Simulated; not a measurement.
# TaN/MoS₂/Zr, plane by plane

A film of MoS₂ between TaN and Zr, with empty space beyond the electrodes. The atoms were relaxed with PBE with D3(BJ) dispersion.

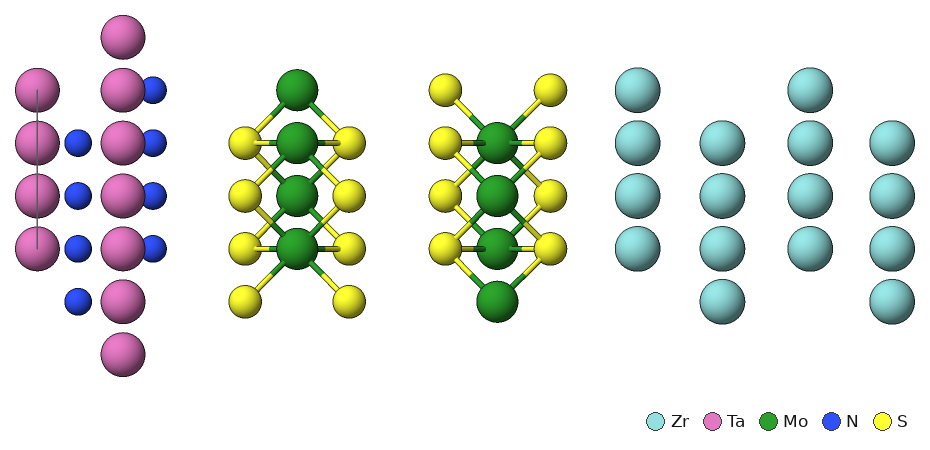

Left to right the picture shows four planes of TaN, six planes that each hold Mo or S, and four planes of Zr. From its first to its last plane the MoS₂ film measures 9.15 Å. Next to it the electrodes' nearest planes stand 2.76 Å away on the left and 2.61 Å on the right. To share one net in the plane, the materials are stretched (+) or compressed (−) along the interface: TaN by +1.4 % and Zr by −1.9 %.

| plane | atoms | distance to the next (Å) |
| --- | --- | --- |
| 1 | 1 Ta | 1.22 |
| 2 | 1 N | 1.34 |
| 3 | 1 Ta | 0.90 |
| 4 | 1 N | 2.76 |
| 5 | 1 S | 1.56 |
| 6 | 1 Mo | 1.56 |
| 7 | 1 S | 2.88 |
| 8 | 1 S | 1.56 |
| 9 | 1 Mo | 1.59 |
| 10 | 1 S | 2.61 |
| 11 | 1 Zr | 2.54 |
| 12 | 1 Zr | 2.63 |
| 13 | 1 Zr | 2.45 |
| 14 | 1 Zr |  |

Run time: 34 s on 8 threads of Arm Neoverse V2, shared host (relaxation of atoms, PBE+D3(BJ), Zr2TaMoS2N, 14 atoms, k-mesh 8×8×1, cutoff 420 eV).
